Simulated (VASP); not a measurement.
# The band structure of KNbO₃ (001), KO below and NbO₂ above, 1 units

KNbO₃ (001), KO below and NbO₂ above, 1 units as a slab 2 Å thick, with a = 4.020 Å in the plane. The plot shows bands calculated in VASP with the PBEsol functional (a plane-wave cutoff of 400 eV and 8 × 8 × 1 k-points). Dots are the computed points. Zero is the top of the valence band.

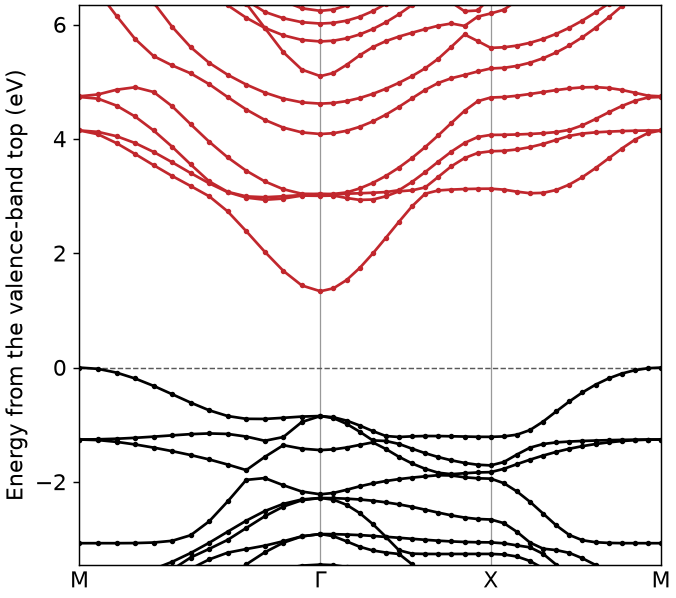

On the lines shown, the highest filled state is at M, the lowest empty one at Γ. The gap between them is 1.34 eV and indirect; the smallest vertical gap is 2.18 eV, at Γ. A slab this thin needn't have the gap of the bulk.

| point | highest filled (eV) | lowest empty (eV) | difference (eV) |
| --- | --- | --- | --- |
| M | 0.00 | 4.15 | 4.15 |
| Γ | −0.85 | 1.34 | 2.18 |
| X | −1.21 | 3.13 | 4.34 |

Run time: 1.9 min on 2 MPI ranks of Intel Xeon Platinum 8259CL at 2.50GHz (Skylake/Cascade Lake), shared host (VASP, SCF, bands and DOS, PBEsol, KNbO3, 5 atoms, k-mesh 8×8×1, cutoff 400 eV).
